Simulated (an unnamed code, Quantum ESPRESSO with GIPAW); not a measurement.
# Telling kinds of oxygen apart in Ca₃Zr₂Si₅O₁₇ glass

Zirconosilicate glass of composition Ca₃Zr₂Si₅O₁₇, as a cell of 27 atoms that classical molecular dynamics quenched from the melt and PBE relaxed. Each point is one O atom, with its shielding from a GIPAW calculation (PBE, Quantum ESPRESSO) and its coupling from the field gradient by the unnamed code.

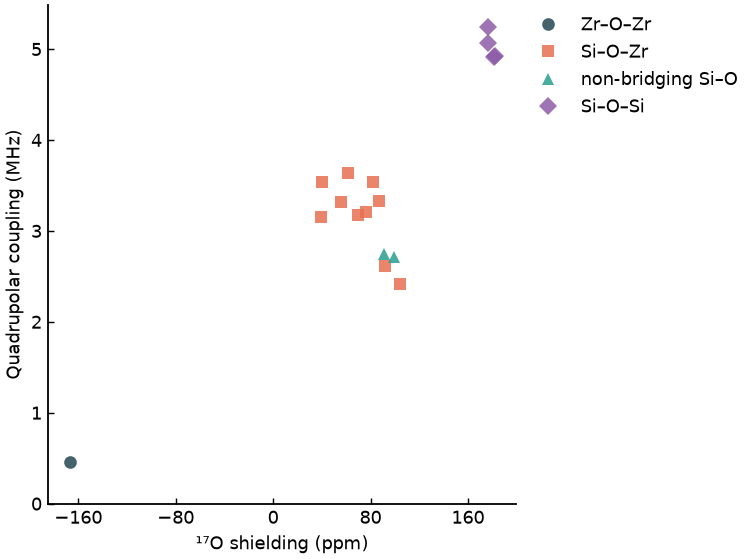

Oxygens in Si–O–Zr bridges average 70.7 ppm and oxygens in Si–O–Si bridges 178.9 ppm. The two don't overlap on this axis. Computed so, ¹⁷O couplings come out about 10 to 20 % above those measured in silica. The cell is small and was cooled many orders of magnitude faster than a real melt, so the shares of the kinds of atom aren't those of the real glass; how the kinds differ is what it shows.

Wall times in the study that this comes from, which may hold more runs than are used here (PBE, Ca3Zr2Si5O17, 27 atoms, k-mesh 2×2×2), on shared hosts:

| program | run | cutoff | hardware | wall time |
| --- | --- | --- | --- | --- |
| unnamed code | cell relaxation | 420 eV | 4 threads of Arm Neoverse V2 | 50 s |
| unnamed code | SCF and fields at the nuclei | 420 eV | 4 threads of Arm Neoverse V2 | 9.1 s |

Each time is that of one step. Some steps read the files of earlier runs, which need not all be listed here.

[This study's Quantum ESPRESSO runs used a patched development version (8.0dev).]
